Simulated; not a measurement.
# Ti2NF2 MXene monolayer in a perpendicular field

Wanted: the out-of-plane response of the Ti2NF2 MXene monolayer. A positive field points along +c.

Program: an electronic-structure code. Level of theory: plane-wave DFT, PBE-D3(BJ), built-in PAW. Results are calculated unless marked as measured.

### Step 1. The starting structure

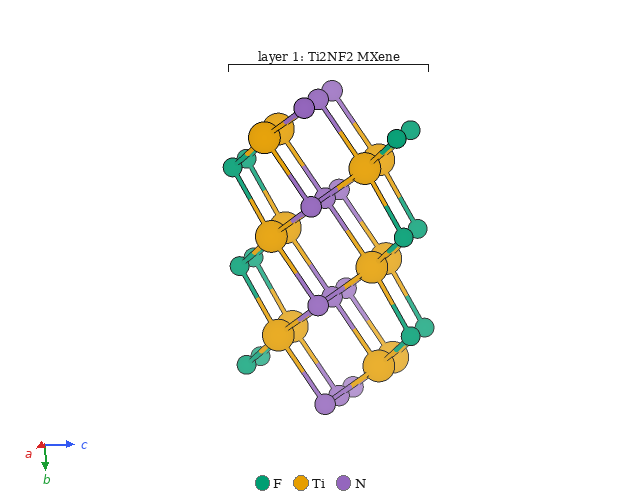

The starting structure, seen from the side, with the c axis across the page (fluorine teal, titanium orange, nitrogen purple). 2×3×1 cells are drawn. Some periodic images of atoms are drawn too.

The cell holds 5 atoms: 2 F, 2 Ti and 1 N. Its edges and angles: a = 3.029 Å, b = 3.029 Å, c = 39.772 Å, α = 90.0°, β = 90.0°, γ = 120.0°. Vacuum lies along c.

### Step 2. Relaxation

The starting cell is a guess, so the in-plane lattice and the atoms are relaxed first, with the slab cut off from its images along the normal.

input.yaml

```yaml
crystal:
  lattice:
    - [3.02874, 0.0, 0.0]
    - [-1.51437, 2.6229657815, 0.0]
    - [0.0, 0.0, 39.7723862702]
  atoms:
    - { symbol: F, position: [0.3333333333, 0.6666666667, 0.445032387] }
    - { symbol: Ti, position: [0.6666666667, 0.3333333333, 0.4699525167], spin: 1.0 }
    - { symbol: "N", position: [0.0, 0.0, 0.5] }
    - { symbol: Ti, position: [0.3333333333, 0.6666666667, 0.5300474833], spin: 1.0 }
    - { symbol: F, position: [0.6666666667, 0.3333333333, 0.554967613] }
  periodic: [true, true, false]
magnetization:
  spin_polarized: true
kpoints:
  mp_grid: { grid: [12, 12, 1] }
hamiltonian:
  xc: pbe
  dispersion: d3bj
scf:
  occupations: { method: fermi_dirac, width: 0.05 }
  convergence: { dr2_threshold: 1.0e-09 }
relax:
  f_tol: 0.004
  max_steps: 90
  cell: {}
output:
  write_potential: true
  write_density: true
  volumetric_format: npy
```

Started as:

```
> dft run input.yaml --threads 2 --pin off --max-ram 3072MiB --backend cpu --events-out ev --progress --plain --runs-dir out
```

Numbers of over 12 decimals in the logs are rounded to 6 here.

The log of the run:

```text
Warning: relax.cell: scf.convergence.dr2_threshold = 1e-9 eV is looser than the 2.42053988211e-10 eV advised for a relaxation that steers and ends on the stress (1e-10 eV for each atom of the cell: 5, times the square of relax.cell.stress_2d_tol = 0.05 N/m over 14.4 Å (the atoms' height at the walk's start and 5 Å past either face), 3.479e-2 GPa, over a crystal's default 0.05). What an SCF threshold leaves in a stress goes as its square root, and in the free energy as the threshold itself, and one threshold admits the most on a small cell: [figures from the program's tests cut] Set scf.convergence.dr2_threshold to 2.42053988211e-10 eV or tighter. [rest of the remark cut]
Engine: dft, x86_64-unknown-linux-gnu
Pseudopotentials: kind: paw
Pseudopotential: F, paw, valence charge 7, recommended cutoff 420 eV (normal), F.paw
Pseudopotential: Ti, paw, valence charge 12, recommended cutoff 420 eV (normal), Ti.paw
Pseudopotential: N, paw, valence charge 5, recommended cutoff 420 eV (normal), N.paw
Functional definition: PBE
  parameter kappa = 0.804
  parameter beta = 0.066725
  exchange = pbe_x(kappa = kappa, mu = beta*pi^2/3)
  correlation = pbe_c(beta = beta)
Crystal: 5 atoms, lattice volume = 315.963 Å³
Basis set: ecut = 420 eV, 6073 PW (Γ), exchange–correlation on 48×48×540 points (8 copies of the dense FFT grid, shifted against one another)
Bands: 28, of which v1, the nominal top of the filled ones, is band 22 counted from 1 (21 counted from 0)
Symmetry: 12 space group operations
Space group: P-3m1 (ITA 164), of the structure as read, at distance tolerance 6.8e-5 Å
Magnetic group: BNS 164.85 (UNI 1315), of the structure as read, at distance tolerance 6.8e-5 Å
k-points: 19 of 144
Non-local potential: F, projectors of the file, l = 0: 2, l = 1: 2, l = 2: 1
Non-local potential: Ti, projectors of the file, l = 0: 3, l = 1: 2, l = 2: 3, l = 3: 1
Non-local potential: N, projectors of the file, l = 0: 2, l = 1: 2, l = 2: 1
PAW form: soft (Blöchl's): semilocal exchange-correlation on the pseudo side does not see the compensation charge
PAW one-centre angular grid: F, 110 points (default); XC on 64 Gauss nodes
PAW one-centre angular grid: Ti, 590 points (default); XC on 64 Gauss nodes
PAW one-centre angular grid: N, 110 points (default); XC on 64 Gauss nodes
Initial density: superposition of atomic densities (neutral atoms: chi_scale 0, normalization atom)
Starting moments: Σ|m| = 2 μB on 2 of 5 sites
Initial wavefunctions: pseudopotential atomic-orbital guess
Functional: x = pbe(κ = 0.804, μ = 0.219515), c = pbe(β = 0.066725)
SCF iter   1: F=—  HF=-7011.703161 eV  |F-HF|=—  |Δ(HF+E_count)|=         —  Δρ=3.55e-2 (↑3.55e-2 ↓2.93e-2)  dr2=1.81e1  dr2_m=3.08e-1  M=0.919 μB ∫|m|=0.978 μB  β_m=0.30  ethr=3.10e-3  ⟨swp⟩=14.4  Hψ=7513  notcnv=0
Mixer restart at iter 1: flushing history
preconditioner: auto → LDOS  [metal: Δε(μ)=0.054 eV  Ē_g=10.903 eV  σ=0.050 eV  W_gap=0.26  n_scr=24 (ndim 8)  ℏωp=10.0 eV  f_vac=0.804  D(μ)=1.77/eV (n_scr^D=12)]
spin=Collinear: LDOS preconditioning applied to the charge; magnetization (m = ρ↑ − ρ↓) channel mixes plain (no charge-response kernel on spin).
SCF iter   2: F=—  HF=-7008.016077 eV  |F-HF|=—  |Δ(HF+E_count)|=    3.69e0  Δρ=1.98e-2 (↑1.98e-2 ↓1.42e-2)  dr2=5.19e0  dr2_m=1.81e-1  M=0.805 μB ∫|m|=0.872 μB  β_m=0.46  ethr=3.10e-3  ⟨swp⟩=3.4  Hψ=2609  notcnv=0  defer=20
SCF iter   3: F=—  HF=-7006.778074 eV  |F-HF|=—  |Δ(HF+E_count)|=    1.24e0  Δρ=5.87e-3 (↑5.87e-3 ↓5.52e-3)  dr2=8.67e-2  dr2_m=4.87e-2  M=0.577 μB ∫|m|=0.638 μB  β_m=0.59  ethr=3.10e-3  ⟨swp⟩=5.0  Hψ=2938  notcnv=0  defer=20
SCF iter   4: F=—  HF=-7006.965748 eV  |F-HF|=—  |Δ(HF+E_count)|=         —  Δρ=6.41e-3 (↑6.41e-3 ↓4.58e-3)  dr2=3.98e-2  dr2_m=8.27e-2  M=0.118 μB ∫|m|=0.172 μB  β_m=0.59  ethr=2.02e-4  ⟨swp⟩=4.8  Hψ=2767  notcnv=0  defer=7
SCF iter   5: F=—  HF=-7006.949224 eV  |F-HF|=—  |Δ(HF+E_count)|=   1.65e-2  Δρ=2.46e-3 (↑2.46e-3 ↓2.02e-3)  dr2=1.85e-3  dr2_m=1.40e-2  M=0.059 μB ∫|m|=0.088 μB  β_m=0.79  ethr=9.24e-5  ⟨swp⟩=3.1  Hψ=2037  notcnv=0  defer=7
SCF iter   6: F=—  HF=-7006.951026 eV  |F-HF|=—  |Δ(HF+E_count)|=   1.80e-3  Δρ=6.64e-4 (↑2.90e-4 ↓6.64e-4)  dr2=2.31e-3  dr2_m=2.65e-4  M=0.011 μB ∫|m|=0.018 μB  β_m=0.73  ethr=4.29e-6  ⟨swp⟩=3.6  Hψ=2759  notcnv=0  defer=7
SCF iter   7: F=—  HF=-7006.950553 eV  |F-HF|=—  |Δ(HF+E_count)|=   4.74e-4  Δρ=1.72e-4 (↑1.27e-4 ↓1.72e-4)  dr2=2.82e-5  dr2_m=5.70e-5  M=0.005 μB ∫|m|=0.009 μB  β_m=0.82  ethr=4.29e-6  ⟨swp⟩=4.1  Hψ=2632  notcnv=0
SCF iter   8: F=—  HF=-7006.950650 eV  |F-HF|=—  |Δ(HF+E_count)|=   9.75e-5  Δρ=4.27e-5 (↑4.26e-5 ↓4.27e-5)  dr2=1.61e-5  dr2_m=9.81e-7  M=-0.000 μB ∫|m|=0.001 μB  β_m=0.77  ethr=6.56e-8  ⟨swp⟩=3.6  Hψ=2544  notcnv=0
SCF iter   9: F=—  HF=-7006.950652 eV  |F-HF|=—  |Δ(HF+E_count)|=   2.04e-6  Δρ=1.43e-5 (↑1.43e-5 ↓7.51e-6)  dr2=2.78e-7  dr2_m=2.95e-7  M=0.000 μB ∫|m|=0.001 μB  β_m=0.81  ethr=3.74e-8  ⟨swp⟩=3.6  Hψ=2387  notcnv=0
SCF iter  10: F=—  HF=-7006.950652 eV  |F-HF|=—  |Δ(HF+E_count)|=   1.49e-7  Δρ=3.38e-6 (↑2.81e-6 ↓3.38e-6)  dr2=1.39e-8  dr2_m=2.47e-8  M=-0.000 μB ∫|m|=0.000 μB  β_m=0.90  ethr=6.46e-10  ⟨swp⟩=3.4  Hψ=2478  notcnv=0
SCF iter  11: F=—  HF=-7006.950653 eV  |F-HF|=—  |Δ(HF+E_count)|=   2.59e-7  Δρ=5.26e-7 (↑4.71e-7 ↓5.26e-7)  dr2=1.60e-9  dr2_m=3.05e-10  M=-0.000 μB ∫|m|=0.000 μB  β_m=0.88  ethr=3.23e-11  ⟨swp⟩=3.8  Hψ=2425  notcnv=0
SCF iter  12: F=-7006.950653 eV  HF=-7006.950653 eV  |F-HF|=1.10e-9  |Δ(HF+E_count)|=   2.39e-8  Δρ=2.43e-7 (↑2.43e-7 ↓1.92e-7)  dr2=4.20e-10  dr2_m=1.59e-11  M=-0.000 μB ∫|m|=0.000 μB  ethr=2.33e-12  ⟨swp⟩=8.7  Hψ=8295  notcnv=0
WARN: the starting moments were not kept: the SCF closed with an absolute magnetisation of 4.9e-6 μB, where they sum to 2 μB in size (2 sites). That is at most 0.1 of that sum. Measured as dr2_m measures the in/out step, that magnetisation stands 4.9e-12 eV from none, at or under the dr2_threshold of 1.0e-9 eV: it is no larger than a step whose dr2_m would equal this threshold. The system may hold no moment; this SCF [...]
SCF 1 converged in 12 iterations: F = -7006.950653 eV  dr2 = 4.20e-10
  greatest PAW one-centre occupation: 0.999 electrons in one spin orbital (limit 2), on the Ti atom at site 3 (counted from 0), in its partial waves of l = 0
relax step   1: F+E_penalty+E_count = -7006.95065264 eV  Δ(F+E_penalty+E_count) = +0.000e0 eV  max|allowed force component| = 5.190e0 eV/Å  Δτ_max = 0.0000 Å  P = +6.874 N/m  Ω = 315.963 Å³  fix = [c, alpha, beta]  reactions: c +0.000 N/m  (12 SCF iters, accepted)
[...]
relax step   4: F+E_penalty+E_count = -7008.02883171 eV  Δ(F+E_penalty+E_count) = -1.429e-3 eV  max|allowed force component| = 6.263e-2 eV/Å  Δτ_max = 0.0096 Å  P = +0.261 N/m  Ω = 313.884 Å³  energy of the carried Pulay correction = +1.302e-3 eV  fix = [c, alpha, beta]  reactions: c +0.000 N/m  (9 SCF iters, accepted)
[...]
relax step   5: F+E_penalty+E_count = -7008.02864315 eV  Δ(F+E_penalty+E_count) = +1.886e-4 eV  max|allowed force component| = 2.752e-2 eV/Å  Δτ_max = 0.0066 Å  P = +0.034 N/m  Ω = 315.095 Å³  energy of the carried Pulay correction = +5.424e-4 eV  fix = [c, alpha, beta]  reactions: c +0.000 N/m  (8 SCF iters, accepted)
[...]
relax step   6: F+E_penalty+E_count = -7008.02852968 eV  Δ(F+E_penalty+E_count) = +1.135e-4 eV  max|allowed force component| = 9.740e-3 eV/Å  Δτ_max = 0.0019 Å  P = +0.002 N/m  Ω = 315.341 Å³  energy of the carried Pulay correction = +3.888e-4 eV  fix = [c, alpha, beta]  reactions: c +0.000 N/m  (7 SCF iters, accepted)
[...]
relax step   7: F+E_penalty+E_count = -7008.02849598 eV  Δ(F+E_penalty+E_count) = +3.370e-5 eV  max|allowed force component| = 4.702e-4 eV/Å  Δτ_max = 0.0010 Å  P = +0.001 N/m  Ω = 315.407 Å³  energy of the carried Pulay correction = +3.472e-4 eV  fix = [c, alpha, beta]  reactions: c +0.000 N/m  (6 SCF iters, accepted)
Initial wavefunctions: pseudopotential atomic-orbital guess (no wavefunctions were taken with the density)
iter 1 solved again at ethr=8.32e-8 eV; its pass at ethr=3.10e-3 eV (dr2=3.58e-5 eV) is discarded
SCF iter   1: F=—  HF=-7008.028025 eV  |F-HF|=—  |Δ(HF+E_count)|=         —  Δρ=4.43e-6 (↑4.43e-6 ↓4.43e-6)  dr2=3.73e-8  dr2_m=3.69e-11  M=-0.000 μB ∫|m|=0.000 μB  β_m=0.65  ethr=8.32e-8  ⟨swp⟩=8.1  Hψ=13344  notcnv=0
preconditioner: auto → LDOS  [metal: Δε(μ)=0.054 eV  Ē_g=8.515 eV  σ=0.050 eV  W_gap=0.25  n_scr=20 (ndim 8)  ℏωp=10.0 eV  f_vac=0.816  D(μ)=2.35/eV (n_scr^D=14)]
spin=Collinear: LDOS preconditioning applied to the charge; magnetization (m = ρ↑ − ρ↓) channel mixes plain (no charge-response kernel on spin).
SCF iter   2: F=—  HF=-7008.028062 eV  |F-HF|=—  |Δ(HF+E_count)|=   3.72e-5  Δρ=1.62e-6 (↑1.61e-6 ↓1.62e-6)  dr2=1.39e-8  dr2_m=1.50e-11  M=-0.000 μB ∫|m|=0.000 μB  β_m=0.48  ethr=8.69e-11  ⟨swp⟩=4.4  Hψ=3038  notcnv=0
SCF iter   3: F=—  HF=-7008.028062 eV  |F-HF|=—  |Δ(HF+E_count)|=   5.66e-9  Δρ=7.93e-7 (↑7.85e-7 ↓7.93e-7)  dr2=1.49e-9  dr2_m=6.95e-12  M=-0.000 μB ∫|m|=0.000 μB  β_m=0.62  ethr=3.23e-11  ⟨swp⟩=2.9  Hψ=1760  notcnv=0
SCF iter   4: F=-7008.028062 eV  HF=-7008.028062 eV  |F-HF|=6.38e-10  |Δ(HF+E_count)|=   3.23e-9  Δρ=1.08e-7 (↑1.02e-7 ↓1.08e-7)  dr2=3.54e-11  dr2_m=1.19e-12  M=-0.000 μB ∫|m|=0.000 μB  ethr=2.33e-12  ⟨swp⟩=12.5  Hψ=8817  notcnv=0
the starting moments were not kept: the SCF closed with an absolute magnetisation of 4.0e-6 μB, where they sum to 2 μB in size (2 sites). That is at most 0.1 of that sum. Measured as dr2_m measures the in/out step, that magnetisation stands 3.9e-12 eV from none, at or under the dr2_threshold of 1.0e-9 eV: it is no larger than a step whose dr2_m would equal this threshold.
SCF 8 converged in 4 iterations: F = -7008.028062 eV  dr2 = 3.54e-11
relax step   8: F+E_penalty+E_count = -7008.02806209 eV  Δ(F+E_penalty+E_count) = +4.339e-4 eV  max|allowed force component| = 4.170e-4 eV/Å  Δτ_max = 0.0000 Å  P = +0.018 N/m  Ω = 315.407 Å³  fix = [c, alpha, beta]  reactions: c +0.000 N/m  stress off target by 1.77e-2 N/m on what of the cell is left free  SCF on the basis re-selected at this cell (its energy is not comparable with the rows above)  (4 SCF iters)
basis re-selected at this cell: Δ(F+E_penalty+E_count) = +4.339e-4 eV, ΔP = +0.017 N/m vs the last step (what re-selecting the basis moved, of the pressure what is left beyond the Pulay correction that the steps carried, after the strain that the cell walked since its last selection, with what the two solves' SCF thresholds leave and, on support functions, any second-order correction that the steps lacked; it is no m [...]
WARN: The output density's exchange-correlation potential varies sharply where the density is thin. Do not read a vacuum level from v_tot or v_xc, or from such a field of the output density. On a cell that repeats whose density bears no net charge and no dipole along the vacuum's axis use v_es (v_loc + v_h of the components); under efield.dipole_correction with no amplitude use v_es + v_field, which holds any externa [...]
SCF converged after 4 iterations
Magnetization: -0.0000 μB (21.5000 up, 21.5000 down)
Absolute magnetization: 0.0000 μB (∫|ρ↑−ρ↓|, with the PAW one-centre terms)
Spin contamination: 0.0000 ħ² per cell (⟨S²⟩ above its minimum at these occupations)
Per-site moments (μB) at R_I (Å): [(-4.0003546729270856e-8, 0.887410), (-1.2152271567558542e-6, 0.846957), (2.254429232316661e-7, 0.846957), (-1.2152271567139114e-6, 0.846957), (-4.000354686419982e-8, 0.887410)]
Free energy (F): -7008.028062 eV
Harris-Foulkes:  -7008.028062 eV  (|F-HF|=6.38e-10)
Internal energy: -7008.009643 eV  (E = F + TS)
E sigma→0 (E₀):  -7008.018852 eV
Entropy (-TS):   -0.018419 eV (-3.684 meV/atom)
Fermi energy:    -4.421082 eV
--- Per-component energies (eV) ---
  E_band       = -1091.853074
  E_kinetic    = 1096.123218
  E_local      = -173327.766721  (includes V_loc(G=0)·N_el)
  E_nonlocal   = 207.712445
  E_hartree    = 85977.171108
  E_xc         = -417.807733
  E_vxc        = -529.260096  (∫ρ·V_xc dr)
  E_paw        = -2623.672383  (= ΣΔE_a)
  E_vpaw       = -493.008531  (= ΣTr[D̂ρ^β])
  E_aug_tail   = 0.004398  (compensation charges beyond the density's cutoff)
  E_ewald      = 82081.341096
  E_disp       = -1.115070  (pairwise vdW)
  E_smearing   = -0.018419  (= −TS)
  E_closure    = -0.000000  (closes the sum)
  Σ components = -7008.028062   (vs F -7008.028062, Δ=0.00e0)
--- Forces (eV/Å), atoms counted from 1 ---
  atom   1  F      0.00000000     0.00000000    -0.00023722
  atom   2  Ti     0.00000000    -0.00000000     0.00041704
  atom   3  N     -0.00000000     0.00000000     0.00000000
  atom   4  Ti     0.00000000     0.00000000    -0.00041704
  atom   5  F      0.00000000    -0.00000000     0.00023722
  max |Σ_I F_I| component: 4.63e-18 eV/Å
--- 2D stress c σ (N/m, compression-positive) ---
        0.017701       0.000000       0.000000
       -0.000000       0.017701       0.000000
        0.000000       0.000000       0.000000
  P = ½ c Tr σ = 0.0177 N/m
--- Band table (eV; the first three rows and the last of 38) ---
  k-point 0 ↑: bands = [... 18 lower, -9.3397, -9.3397, -5.0689, -5.0689, -4.4359, -3.1258, -3.1258, -3.0677, ... 2 higher]
  k-point 1 ↑: bands = [... 18 lower, -9.5458, -9.3997, -5.2068, -4.9503, -4.4230, -3.2544, -3.1269, -3.0761, ... 2 higher]
  k-point 2 ↑: bands = [... 18 lower, -9.6699, -9.5342, -5.5770, -4.6260, -4.3204, -3.3183, -3.1140, -3.0542, ... 2 higher]
  k-point 18 ↓: bands = [... 18 lower, -10.6088, -9.9110, -4.5130, -4.3470, -4.3470, -2.7218, -2.7218, -2.6986, ... 2 higher]
  the weakly bound empty levels are not read free of the cell's end (no_gap_told)
--- Relaxed structure (7 steps of the walk, 7 accepted, 1 SCFs on fresh bases) ---
  F+E_penalty+E_count = -7008.02806209 eV   max|allowed force component| = 4.170e-4 eV/Å   (the final SCF, on the basis selected at the relaxed cell)
  cell:  # Å, volume = 315.4071 Å³
    - [3.026074, 0, 0]
    - [-1.513037, 2.620657, 0]
    - [0, 0, 39.7723862702]
  atoms:
    - { symbol: F, position: [0.333333, 0.666667, 0.441319] }
    - { symbol: Ti, position: [0.666667, 0.333333, 0.472881] }
    - { symbol: N, position: [0, 0, 0.5] }
    - { symbol: Ti, position: [0.333333, 0.666667, 0.527119] }
    - { symbol: F, position: [0.666667, 0.333333, 0.558681] }
```

Run time: 95 s. Hardware: 2 threads of Intel Xeon Platinum 8375C at 2.90GHz (Ice Lake), shared host; peak memory 0.82 GiB.

Relaxation path:

```tsv
step	energy less that of the first step (eV)	largest force component (eV/Å)	volume (Å³)
1	0.0000	5.1903	315.96
2	-0.9767	1.1319	315.27
3	-1.0768	0.0590	311.26
4	-1.0782	0.0626	313.88
5	-1.0780	0.0275	315.09
6	-1.0779	0.0097	315.34
7	-1.0778	0.0005	315.41
8*	-1.0774	0.0004	315.41
```

Relaxation steps marked * repeat the geometry before them on a plane-wave basis chosen anew for their cell, so energy and pressure can jump there.

The run keeps the 12 symmetry operations that it works with, so distortions that break them were not tested.

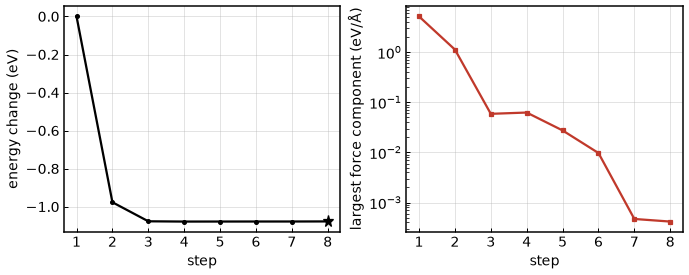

Energy and largest force along the relaxation. Stars mark steps on a basis chosen anew.

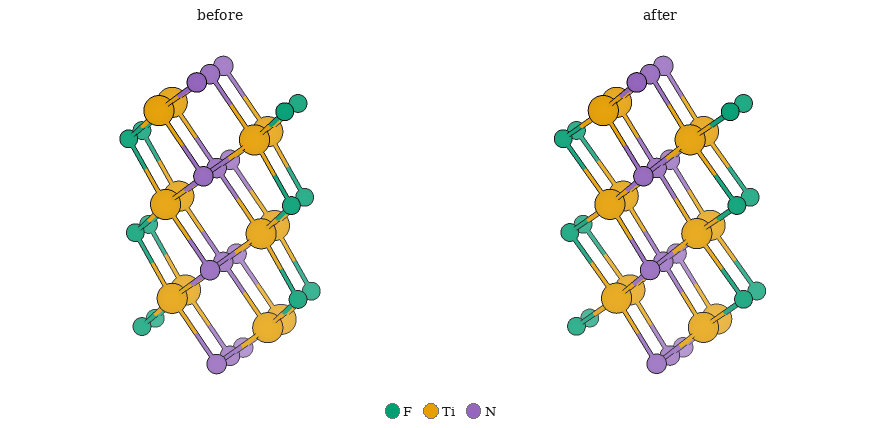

The structure before and after the relaxation, drawn at the same scale.

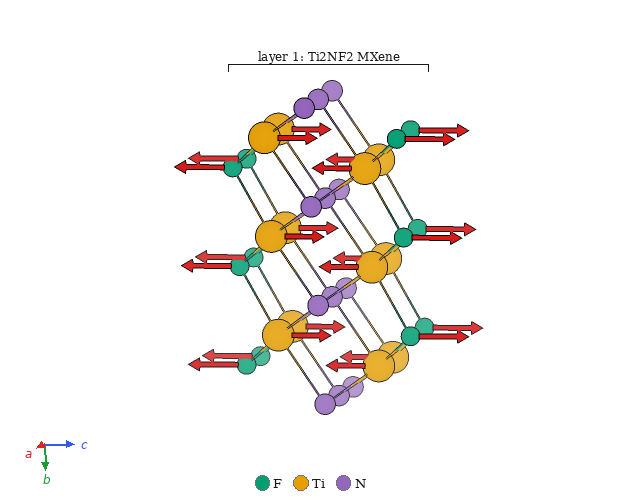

Displacements in the relaxation, exaggerated, measured against the changing cell; the longest in the cell stands for 0.15 Å. 2×3×1 cells are drawn. Some periodic images of atoms are drawn too.

```tsv
cell as run	before	after	change
a (Å)	3.029	3.026	-0.1 %
b (Å)	3.029	3.026	-0.1 %
```

The atoms that moved most (Å, along periodic axes as changes of fractional coordinates times the final cell, across vacuum about the mean position):

```tsv
atom	dx	dy	dz	length
F5	0.000	0.000	0.148	0.148
F1	0.000	0.000	-0.148	0.148
Ti2	0.000	0.000	0.116	0.116
Ti4	0.000	0.000	-0.116	0.116
```

The relaxed structure:

```xyz
5
Lattice="3.0261 0.0000 0.0000 -1.5130 2.6207 0.0000 0.0000 0.0000 39.7724" Properties=species:S:1:pos:R:3
F     0.0000    1.7471   17.5523
Ti    1.5130    0.8736   18.8076
N     0.0000    0.0000   19.8862
Ti    0.0000    1.7471   20.9648
F     1.5130    0.8736   22.2201
```

Numbers from this step:

- energy at zero smearing: -7008.0189 eV

The lattice constant a goes from 3.029 to 3.026 Å.

(Continued in part 2 of 2.)

[Logs are printed without paths, hosts, clocks, repeated set-up lines and the standing remarks that a program may print on its own settings, such as how far it seeks lower states.]

[Hosts, paths, dates, database ids (printed as entryN), source tags and the programs' standing remarks are cut or masked in the printed files.]

[Maps of the electrostatic potential energy from the program leave out the sawtooth potential of an applied field or a dipole correction, so their vacuum need not be flat; planar profiles and work functions include it.]
